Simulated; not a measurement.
# GeBr2: a trial structure relaxed

Aim: relax a trial structure of GeBr2 and see where it ends.

Computed with an electronic-structure code (DFT PBE, scalar-relativistic, plane waves, PAW, unless a step's input says otherwise).

## 1. The structure to begin with

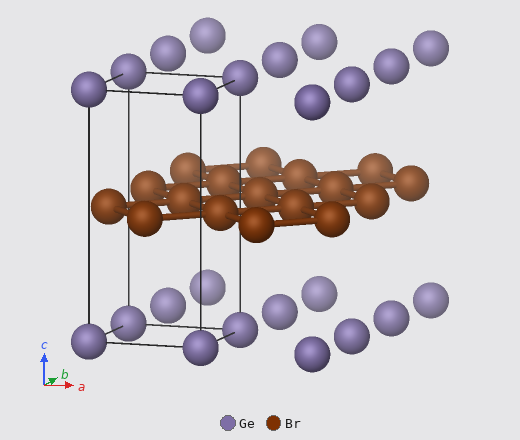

The starting structure, seen slightly off an axis (germanium purple, bromine brown). 2×3×1 cells are drawn. Atoms on the faces are drawn again on the opposite ones.

Coordinates:

```xyz
3
Lattice="3.4923 0.0000 0.0000 0.0000 3.4923 0.0000 0.0000 0.0000 7.5286" Properties=species:S:1:pos:R:3 pbc="T T T"
Ge    0.0000    0.0000    0.0000
Br    0.0000    1.7461    3.7643
Br    1.7461    0.0000    3.7643
```

Recipe of the guess: random cell by space group and Wyckoff sites (P4/mmm, No. 123). Lengths come from tabulated atomic sizes and are only a guess.

## 2. A first look at the guess

File input.yaml:

```yaml
crystal:
  lattice:
    - [3.49227617, 0.0, 0.0]
    - [0.0, 3.49227617, 0.0]
    - [0.0, 0.0, 7.52855168]
  atoms:
    - { symbol: Ge, position: [0.0, 0.0, 0.0] }
    - { symbol: Br, position: [0.0, 0.5, 0.5] }
    - { symbol: Br, position: [0.5, 0.0, 0.5] }
basis:
  ecutwfc: 420
kpoints:
  mp_grid: { grid: [6, 6, 2] }
hamiltonian:
  xc: pbe
scf:
  occupations: { method: gaussian, width: 0.1 }
  lower_state_search: "off"
output:
  forces: true
  stress: true
  eigenvalues: true
```

The run is started by

```bash
> dft run input.yaml --threads 1 --pin off --max-ram 2560MiB --backend cpu --events-out ev --progress --plain --runs-dir out
```

Log (excerpt; [...] marks lines left out):

```text
Warning: RAYON_NUM_THREADS=1 ignored (pool sized by the plan → 1); use --threads N
[...]
Pseudopotentials: kind: paw
Pseudopotential: Ge, paw, valence charge 14, recommended cutoff 420 eV (normal), Ge.paw
Pseudopotential: Br, paw, valence charge 7, recommended cutoff 420 eV (normal), Br.paw
Functional definition: PBE
[...]
Crystal: 3 atoms, lattice volume = 91.818 Å³
Basis set: ecut = 420 eV, 1781 PW (Γ), exchange–correlation on 48×48×108 points (8 copies of the dense FFT grid, shifted against one another)
Bands: 18, of which v1, the nominal top of the filled ones, is band 14 counted from 1 (13 counted from 0)
Symmetry: 16 space group operations
Space group: P4/mmm (ITA 123), of the structure as read, at distance tolerance 4.5e-5 Å
[...]
Free energy (F): -9856.983397 eV
[...]
E sigma→0 (E₀):  -9856.971084 eV
Entropy (-TS):   -0.024627 eV (-8.209 meV/atom)
Fermi energy:    5.171550 eV
[...]
--- Forces (eV/Å), atoms counted from 1 ---
  atom   1  Ge    -0.00000000     0.00000000     0.00000000
  atom   2  Br     0.00000000    -0.00000000     0.00000000
  atom   3  Br    -0.00000000     0.00000000     0.00000000
[...]
--- Stress (GPa, compression-positive) ---
       21.349068       0.000000       0.000000
        0.000000      21.349068       0.000000
        0.000000       0.000000       0.087116
  P = ⅓ Tr σ = 14.2618 GPa (142.618 kbar)
--- Band table (eV; the first three rows and the last of 20) ---
  k-point 0: bands = ["-19.8744", "-19.8362", "-19.8362", "-19.7603", "-19.7409", "-15.1182", "-8.1115", "-3.2989", "-2.4494", "-2.4494", "-1.9201", "3.8560", "4.9027", "6.6854", "6.6854", "7.4896", "8.5876", "8.5876"]
[...]
```

Wall time 2.8 s (1 thread of Intel Xeon at 2.70GHz, shared host); peak memory 0.36 GiB.

The probe gives pressure 14.3 GPa, largest force 0.00 eV/Å, gap on this mesh none (metal). A guess like this is first relaxed loosely on the coarse mesh.

(Part 1 of 3 ends here.)
